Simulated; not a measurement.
Single-point calculation, with input and output: C₂H₆OS (charge +1)

C₂H₆OS, charge +1, multiplicity 2, computed with MP2/def2-SVP, UHF.

The geometry was optimised with PBE0/def2-SVP.

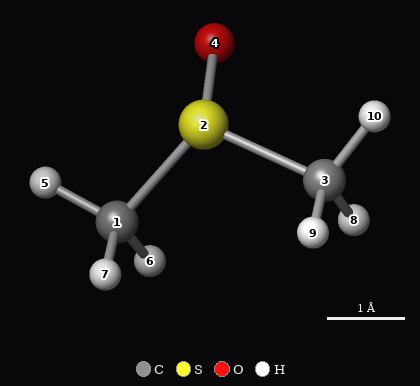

Figure 1. The structure (ball-and-stick view, seen at a tilt; atoms are numbered from 1 in the order of the input).

## The input
```yaml
crystal:
  periodic: [false, false, false]
  atoms:
    - {symbol: C, position_ang: [-0.609783, 1.102451, -0.771357]}
    - {symbol: S, position_ang: [0.279274, -0.442426, -0.662125]}
    - {symbol: C, position_ang: [0.722540, -0.763838, 1.037643]}
    - {symbol: O, position_ang: [-0.524605, -1.568093, -1.231398]}
    - {symbol: H, position_ang: [-0.877234, 1.224296, -1.831621]}
    - {symbol: H, position_ang: [-1.506248, 1.039553, -0.135610]}
    - {symbol: H, position_ang: [0.071235, 1.903928, -0.448669]}
    - {symbol: H, position_ang: [-0.196700, -0.794283, 1.642497]}
    - {symbol: H, position_ang: [1.405420, 0.035307, 1.362174]}
    - {symbol: H, position_ang: [1.236111, -1.736866, 1.038465]}
basis:
  gaussian: {orbitals: def2-SVP}
total_charge: 1
magnetization: {spin_polarized: true, initial_magnetization: 1}
correlation: {method: mp2, frozen_orbitals: {C: 1, H: 0, O: 1, S: 5}}
```

Run on 1 thread of Arm Neoverse V2, 24 GiB of memory available, shared host.

Launched with:
```bash
dft run run.yaml --threads 1 --pin off --max-ram 3480MiB --events-out events.jsonl --progress --plain --runs-dir runs
```

## Output
```
Functional definition: HF
  name "HF"
  exchange = exact_x
  correlation = 0
890 factors; integrals over basis functions are off by at most 1.3e-3 eV
mean field evaluation 1: about -14987.5471 eV, gradient 3.6e1 eV
mean field evaluation 2: about -14987.6443 eV, gradient 3.6e1 eV
mean field evaluation 4: about -14993.6373 eV, gradient 4.4e0 eV
mean field evaluation 8: about -14994.2428 eV, gradient 5.6e-1 eV
mean field evaluation 16: about -14994.2623 eV, gradient 3.3e-5 eV
mean field evaluation 32: about -14994.1984 eV, gradient 2.4e0 eV
mean field -14994.26230338 eV, -551.0289761730 hartree, gradient 2.3e-6 eV, S^2 0.773975; 4 other end points of the search recorded, 0 dependent functions left out
8 core orbitals not correlated: weight in the atoms' cores, before any rotation towards them, 1.000 or more for the frozen orbitals, at most 0.000 for the correlated occupied ones
reference -14994.26230338 eV, -551.0289761730 hartree; 13, 12 occupied and 69, 70 virtual orbitals, 890 factors
second order -15.54714749 eV of doubles, -0.00000000 eV of singles
Total energy: -15009.80945086 eV, -551.6003233050 hartree
```

## Results in brief

| quantity | value |
| --- | --- |
| outcome | converged |
| total energy | −551.600323 hartree |
| SCF energy | −551.028976 hartree |
| MP2 energy | −551.600323 hartree |
| correlation energy | −0.571347 hartree |
| basis functions | 90 |
| ⟨S²⟩ | 0.774 |
| SCF solution under orbital rotations | stable |
| wall time | 3.9 s |
| peak memory | 0.21 GiB |
